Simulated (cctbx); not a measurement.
# What bonding does to the structure factors of LiTaO₃

LiTaO₃ (space group R3c, No. 161), a = 5.207 Å and c = 13.917 Å. Static structure factors of the conventional cell, from a PBE density from GPAW (a 550 eV cutoff and 5 × 5 × 5 k-points), are set against those of free spherical atoms at the same places. The cell and the atoms were relaxed with PBE first. The right panel gives the relative changes of the structure factors for X-rays and for electrons, without the weakest reflections.

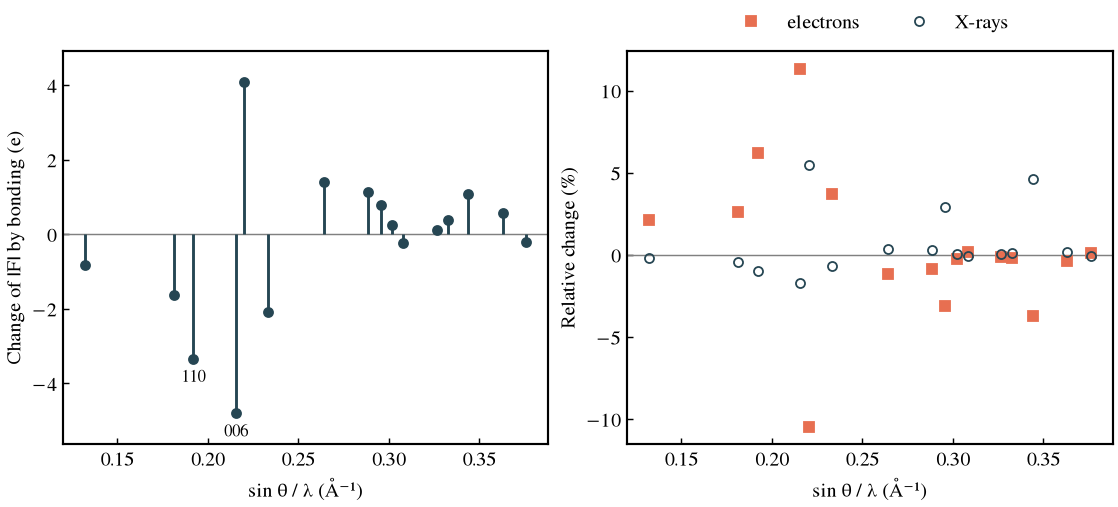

Among the reflections shown the largest change is on 006: |F| goes from 276.68 to 271.88 e, a change of −1.7 %. Electrons feel the nuclei and the electrons together, and at low angles the two nearly cancel, so the same change of density weighs more: for electrons the structure factor of 006 changes by 11.3 %, for X-rays by −1.7 %.

Unless a measurement is named, the values are calculated.

Wall times in the study that this comes from, which may hold more runs than are used here (LiTaO3), on shared hosts:

| program | run | level | atoms | k-mesh | cutoff | hardware | wall time |
| --- | --- | --- | --- | --- | --- | --- | --- |
| GPAW | SCF and density | PBE | 10 | 5×5×5 | 550 eV | 8 MPI ranks of Arm Neoverse V2 | 15 s |
| cctbx | structure factors | – | – | – | – | 1 thread of Arm Neoverse V2 | 0.26 s |

Each time is that of one step. Some steps read the files of earlier runs, which need not all be listed here.
